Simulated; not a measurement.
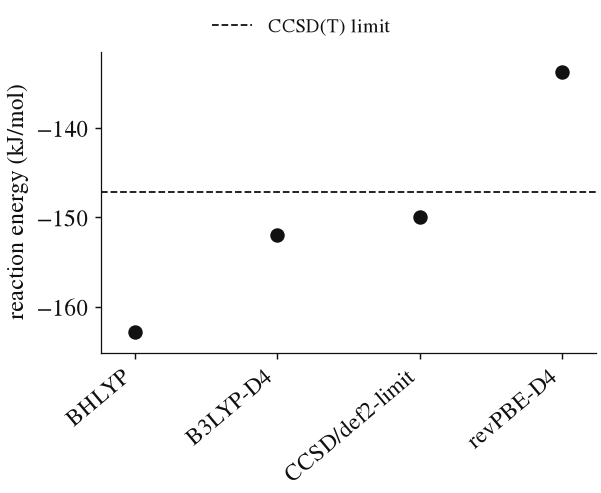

Electronic reaction energy of CH₇BOSi (BO[SiH2]C) + HF (F) → BSiH₄OF (BO[SiH2]F) + CH₄ (C) (SMILES in brackets) at several levels (functionals in def2-TZVPP unless a basis is named), isolated molecules at PBE0-D4 triple-zeta geometries, minima by their frequencies, no zero-point or thermal terms. The line is frozen-core CCSD(T) at the basis limit (MP2 extrapolated from triple and quadruple zeta, plus CCSD(T) less MP2 in a smaller set). No dispersion term is added to BHLYP.

**What do zero-point energy and temperature add?**

Zero-point change 4.8 kJ/mol; at 298.15 K and 1 bar the CCSD(T) limit plus thermal terms gives an enthalpy of reaction of −143.8 and a free energy of −142.6 kJ/mol (harmonic PBE0-D4 modes, ideal gas).

**Give the values.**

```tsv
level	kJ/mol	less CCSD(T) limit
BHLYP	−162.8	−15.6
B3LYP-D4	−151.9	−4.7
CCSD/def2-limit	−150.0	−2.8
revPBE-D4	−133.8	13.4
CCSD(T) limit	−147.2	0.0
```

Known limits of this run: one conformer of each flexible molecule.
